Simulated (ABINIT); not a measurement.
## Phonon calculation, with input and output: CrAs3 (part 1 of 3)

CrAs3 (Pm-3m, 4 atoms in the cell), computed with Kohn-Sham DFT of a periodic cell, BLYP, DFT+U, JTH PAW PBE v2.0, spin-polarised (ABINIT 10.8.3).

The structure was made by swapping elements on the sites of another compound; it need not be a known phase.

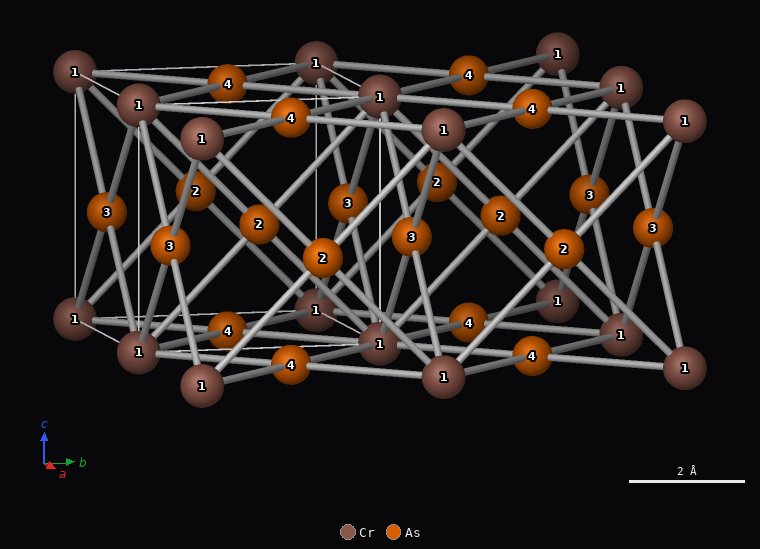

The structure as given in the input (ball-and-stick view of the cell of the calculation, repeated 2 × 2 × 1, seen slightly off an axis; atoms are numbered from 1 in the order of the input). An atom can appear more than once, as a periodic image.

### Input file
```
# Datasets
ndtset 2

# Pseudopotentials
pp_dirpath "./"
pseudos "Cr.GGA_PBE-JTH.xml, As.GGA_PBE-JTH.xml"

# Structure
acell 3*1.0 Angstrom
rprim
     4.3589386800     0.0000000000     0.0000000000
     0.0000000000     4.3589386800     0.0000000000
     0.0000000000     0.0000000000     4.3589386800
ntypat 2
znucl 24 33
natom 4
typat 1 2 2 2
chkprim 0
chksymtnons 0
tolsym 1.0e-6
xred
            0.0            0.0            0.0
            0.0            1/2            1/2
            1/2            0.0            1/2
            1/2            1/2            0.0

# Plane-wave basis
ecut 23.0
pawecutdg 45.0
pawxcdev 0
ecutsm 0.5

# k points
ngkpt 4 4 4
nshiftk 1
shiftk 0.5 0.5 0.5

# Exchange and correlation
ixc -106131

# Bands and occupations
nband 41
occopt 3
tsmear 0.00183747

# Spin
nsppol 2
spinat
     0.0000000000     0.0000000000     3.0000000000
     0.0000000000     0.0000000000     0.0000000000
     0.0000000000     0.0000000000     0.0000000000
     0.0000000000     0.0000000000     0.0000000000

# DFT+U
usepawu 1
lpawu 2 -1
upawu 6.2 0.0 eV
jpawu 0.7 0.0 eV

# SCF cycle
nstep 80

# Output
prteig 0
prtebands 0
prtwf 0
prtden 0
prtpot 0

# Dataset 1: ground state
kptopt1 1
tolvrs1 1.0e-11
prtwf1 1
tolwfr1 1.0e-14
nbdbuf1 4
nline1 6

# Dataset 2: response at q = 0 to atomic displacements
rfphon2 1
rfatpol2 1 4
rfdir2 1 1 1
getwfk2 1
kptopt2 2
nqpt2 1
qpt2 0.0 0.0 0.0
tolvrs2 1.0e-8
```

### File mrgddb.in
```
merged_DDB
CrAs3
2
runo_DS1_DDB
runo_DS2_DDB
```

### File anaddb.abi
```
ddb_filepath "merged_DDB"
output_file "anaddb.abo"
outdata_prefix "ana"
asr 1
chneut 0
dipdip 0
dieflag 0
enunit 0
eivec 0
nph1l 1
qph1l 0.0 0.0 0.0 1.0
```

Machine: 1 thread of Intel Xeon (Sapphire Rapids), 32 GiB of memory available, shared host.

Launched with:
```bash
abinit run.abi > log 2>&1
mrgddb < mrgddb.in > mrgddb.log 2>&1
anaddb anaddb.abi > anaddb.log 2>&1
```

### Log
```
.Version 10.8.3 of ABINIT
 DATASET    1 : space group Pm -3 m (#221); Bravais cP (primitive cubic)
================================================================================
 Values of the parameters that define the memory need for DATASET  1.
     intxc =       0    ionmov =       0      iscf =      17    lmnmax =      18
     lnmax =       6     mgfft =      36  mpssoang =       3    mqgrid =    3001
     natom =       4  nloc_mem =       2    nspden =       2   nspinor =       1
    nsppol =       2      nsym =      48    n1xccc =       1    ntypat =       2
    occopt =       3   xclevel =       2
       mpw =        2962          nfft =       46656          nkpt =           4
 PAW method is used; the additional fine FFT grid is defined by:
   mgfftf=        50    nfftf =    125000
================================================================================
================================================================================

 DATASET    2 : space group Pm -3 m (#221); Bravais cP (primitive cubic)
================================================================================
 Values of the parameters that define the memory need for DATASET  2 (RF).
     intxc =       0      iscf =       7    lmnmax =      18     lnmax =       6
     mgfft =      36  mpssoang =       3    mqgrid =    3001     natom =       4
  nloc_mem =       2    nspden =       2   nspinor =       1    nsppol =       2
      nsym =      48    n1xccc =       1    ntypat =       2    occopt =       3
   xclevel =       2
      nfft =       46656          nkpt =          32
================================================================================
================================================================================

--------------------------------------------------------------------------------
------------- Echo of variables that govern the present computation ------------
--------------------------------------------------------------------------------
 -outvars: echo values of preprocessed input variables --------
            acell      1.8897261259E+00  1.8897261259E+00  1.8897261259E+00 Bohr
              amu      5.19961000E+01  7.49215900E+01
          chkprim           0
      chksymtnons           0
             ecut      2.30000000E+01 Hartree
           ecutsm      5.00000000E-01 Hartree
           getwfk1          0
           getwfk2          1
             iscf1         17
             iscf2          7
              ixc     -106131
           jdtset        1    2
            jpawu      2.57245255E-02  0.00000000E+00 Hartree
           kptopt1          1
           kptopt2          2
         kptrlatt        4    0    0      0    4    0      0    0    4
          kptrlen      3.29488012E+01
            lpawu           2      -1
            natom           4
            nband1         41
            nband2         41
           nbdbuf1          4
           nbdbuf2          2
           ndtset           2
            ngfft          36      36      36
          ngfftdg          50      50      50
             nkpt1          4
             nkpt2         32
            nline1          6
            nline2          4
             nqpt1          0
             nqpt2          1
           nspden           2
           nsppol           2
            nstep          80
             nsym          48
           ntypat           2
           occopt           3
        optdriver1          0
        optdriver2          1
        pawecutdg      4.50000000E+01 Hartree
         pawxcdev           0
           prtden           0
        prtebands           0
           prteig           0
            prtwf1          1
            prtwf2          0
           rfphon1          0
           rfphon2          1
            rprim      4.3589386800E+00  0.0000000000E+00  0.0000000000E+00
                       0.0000000000E+00  4.3589386800E+00  0.0000000000E+00
                       0.0000000000E+00  0.0000000000E+00  4.3589386800E+00
           shiftk      5.00000000E-01  5.00000000E-01  5.00000000E-01
          spgroup         221
           spinat      0.0000000000E+00  0.0000000000E+00  3.0000000000E+00
                       0.0000000000E+00  0.0000000000E+00  0.0000000000E+00
                       0.0000000000E+00  0.0000000000E+00  0.0000000000E+00
                       0.0000000000E+00  0.0000000000E+00  0.0000000000E+00
           tolsym      1.00000000E-06
           tolvrs1     1.00000000E-11
           tolvrs2     1.00000000E-08
           tolwfr1     1.00000000E-14
           tolwfr2     0.00000000E+00
           tsmear      1.83747000E-03 Hartree
            typat      1  2  2  2
            upawu      2.27845797E-01  0.00000000E+00 Hartree
          usepawu           1
           useylm           1
           xangst      0.0000000000E+00  0.0000000000E+00  0.0000000000E+00
                       0.0000000000E+00  2.1794693400E+00  2.1794693400E+00
                       2.1794693400E+00  0.0000000000E+00  2.1794693400E+00
                       2.1794693400E+00  2.1794693400E+00  0.0000000000E+00
            xcart      0.0000000000E+00  0.0000000000E+00  0.0000000000E+00
                       0.0000000000E+00  4.1186001524E+00  4.1186001524E+00
                       4.1186001524E+00  0.0000000000E+00  4.1186001524E+00
                       4.1186001524E+00  4.1186001524E+00  0.0000000000E+00
             xred      0.0000000000E+00  0.0000000000E+00  0.0000000000E+00
                       0.0000000000E+00  5.0000000000E-01  5.0000000000E-01
                       5.0000000000E-01  0.0000000000E+00  5.0000000000E-01
                       5.0000000000E-01  5.0000000000E-01  0.0000000000E+00
            znucl       24.00000   33.00000

================================================================================

 chkinp: Checking input parameters for consistency, jdtset=   1.

 chkinp: Checking input parameters for consistency, jdtset=   2.

================================================================================
== DATASET  1 ==================================================================

--- !DatasetInfo
iteration_state: {dtset: 1, }
dimensions: {natom: 4, nkpt: 4, mband: 41, nsppol: 2, nspinor: 1, nspden: 2, mpw: 2962, }
cutoff_energies: {ecut:  23.0, pawecutdg:  45.0, }
electrons: {nelect:   5.90000000E+01, charge:   0.00000000E+00, occopt:   3.00000000E+00, tsmear:   1.83747000E-03, }
meta: {optdriver: 0, ionmov: 0, optcell: 0, iscf: 17, paral_kgb: 0, }
...

 Real(R)+Recip(G) space primitive vectors, cartesian coordinates (Bohr,Bohr^-1):
 R(1)=  8.2372003  0.0000000  0.0000000  G(1)=  0.1214005  0.0000000  0.0000000
 R(2)=  0.0000000  8.2372003  0.0000000  G(2)=  0.0000000  0.1214005  0.0000000
 R(3)=  0.0000000  0.0000000  8.2372003  G(3)=  0.0000000  0.0000000  0.1214005
 Unit cell volume ucvol=  5.5890614E+02 bohr^3
 Angles (23,13,12)=  9.00000000E+01  9.00000000E+01  9.00000000E+01 degrees

 Coarse grid specifications (used for wave-functions):

 getcut: wavevector=  0.0000  0.0000  0.0000  ngfft=  36  36  36
         ecut(hartree)=     23.000   => boxcut(ratio)=   2.02439

 Fine grid specifications (used for densities):

 getcut: wavevector=  0.0000  0.0000  0.0000  ngfft=  50  50  50
         ecut(hartree)=     45.000   => boxcut(ratio)=   2.01011

--- Pseudopotential description ------------------------------------------------
- pspini: atom type   1  psp file is ./Cr.GGA_PBE-JTH.xml
 Pseudopotential format is: paw10
 basis_size (lnmax)=  6 (lmn_size= 18), orbitals=   0   0   1   1   2   2
 Spheres core radius: rc_sph= 2.10817612
 Shapefunction is SIN type: shapef(r)=[sin(pi*r/rshp)/(pi*r/rshp)]**2
 Radius for shape functions =  1.80035846
 Compensation charge density is not taken into account in XC energy/potential

- pspini: atom type   2  psp file is ./As.GGA_PBE-JTH.xml
 Pseudopotential format is: paw10
 basis_size (lnmax)=  6 (lmn_size= 18), orbitals=   0   0   1   1   2   2
 Spheres core radius: rc_sph= 2.10391912
 Shapefunction is BESSEL type: shapef(r,l)=aa(1,l)*jl(q(1,l)*r)+aa(2,l)*jl(q(2,l)*r)
 Radius for shape functions =  1.70360438
 Compensation charge density is not taken into account in XC energy/potential

   5.74178527E+03                                ecore*ucvol(ha*bohr**3)
--------------------------------------------------------------------------------

 ******************************************
 DFT+U Method used: FLL
 ******************************************

================================================================================

--- !BeginCycle
iteration_state: {dtset: 1, }
solver: {iscf: 17, nstep: 80, nline: 6, wfoptalg: 10, }
tolerances: {tolwfr: 1.00E-14, tolvrs: 1.00E-11, }
...

     iter   Etot(hartree)      deltaE(h)  residm     nres2   difmagsph maxmagsph
 ETOT  1  -425.82395212837    -4.258E+02 2.013E+00 1.144E+02 1.923E+00 1.923E+00
 ETOT  2  -430.21602838060    -4.392E+00 4.768E-02 8.236E+02 1.640E+00 2.829E-01
 ETOT  3  -428.54646054064     1.670E+00 9.768E-02 1.839E+01 3.324E+00 3.607E+00
 ETOT  4  -428.64727754274    -1.008E-01 6.615E-04 1.679E+01 2.466E-01 3.854E+00
 ETOT  5  -428.66331009700    -1.603E-02 3.107E-04 1.108E+01 3.172E-02 3.886E+00
 ETOT  6  -428.68167688589    -1.837E-02 2.922E-04 5.351E+00 6.897E-02 3.955E+00
 ETOT  7  -428.68809598515    -6.419E-03 2.499E-04 2.700E+00 2.229E-02 3.977E+00
 ETOT  8  -428.69022573404    -2.130E-03 1.022E-03 4.415E-02 4.693E-02 3.930E+00
 ETOT  9  -428.69026673839    -4.100E-05 9.047E-05 1.618E-01 1.229E-02 3.918E+00
 ETOT 10  -428.69144687011    -1.180E-03 1.248E-04 1.991E-02 2.291E-02 3.895E+00
 ETOT 11  -428.69147859596    -3.173E-05 4.054E-06 1.239E-02 1.561E-02 3.910E+00
 ETOT 12  -428.69151219663    -3.360E-05 7.022E-07 6.409E-04 6.929E-03 3.904E+00
 ETOT 13  -428.69151517649    -2.980E-06 3.115E-07 1.382E-03 4.594E-03 3.908E+00
 ETOT 14  -428.69151812724    -2.951E-06 1.822E-07 2.207E-05 2.606E-03 3.905E+00
 ETOT 15  -428.69151862159    -4.944E-07 7.497E-09 3.275E-05 6.752E-05 3.906E+00
 ETOT 16  -428.69151862258    -9.836E-10 3.131E-09 6.575E-07 5.197E-04 3.906E+00
 ETOT 17  -428.69151864104    -1.847E-08 1.766E-10 4.854E-07 7.635E-06 3.906E+00
 ETOT 18  -428.69151864394    -2.902E-09 3.492E-10 4.218E-07 9.276E-05 3.906E+00
 ETOT 19  -428.69151864363     3.124E-10 5.999E-11 1.337E-08 6.542E-05 3.906E+00
 ETOT 20  -428.69151864380    -1.626E-10 9.582E-12 4.195E-09 2.862E-06 3.906E+00
 ETOT 21  -428.69151864389    -9.089E-11 1.609E-12 1.705E-09 6.323E-06 3.906E+00
 ETOT 22  -428.69151864388     7.901E-12 2.981E-13 1.367E-09 1.448E-06 3.906E+00
 ETOT 23  -428.69151864388    -5.855E-12 7.526E-14 4.571E-10 1.988E-06 3.906E+00
 ETOT 24  -428.69151864389    -8.583E-12 2.647E-13 1.059E-10 1.988E-06 3.906E+00
 ETOT 25  -428.69151864390    -3.638E-12 9.988E-15 3.062E-11 8.476E-08 3.906E+00
 ETOT 26  -428.69151864389     4.889E-12 9.985E-15 4.226E-13 4.948E-07 3.906E+00

 At SCF step   26  max residual=  9.99E-15 < tolwfr=  1.00E-14 AND nres2   =  4.23E-13 < tolvrs=  1.00E-11 =>converged.

 Cartesian components of stress tensor (hartree/bohr^3)
  sigma(1 1)= -6.04490610E-06  sigma(3 2)=  0.00000000E+00
  sigma(2 2)= -6.04490610E-06  sigma(3 1)=  0.00000000E+00
  sigma(3 3)= -6.04490610E-06  sigma(2 1)=  0.00000000E+00
```

Run time: the BLYP+U phonon run behind this took 8 min of wall time on one thread of Intel Xeon Platinum 8488C (Sapphire Rapids). The machine was shared with other jobs, which can slow a run.
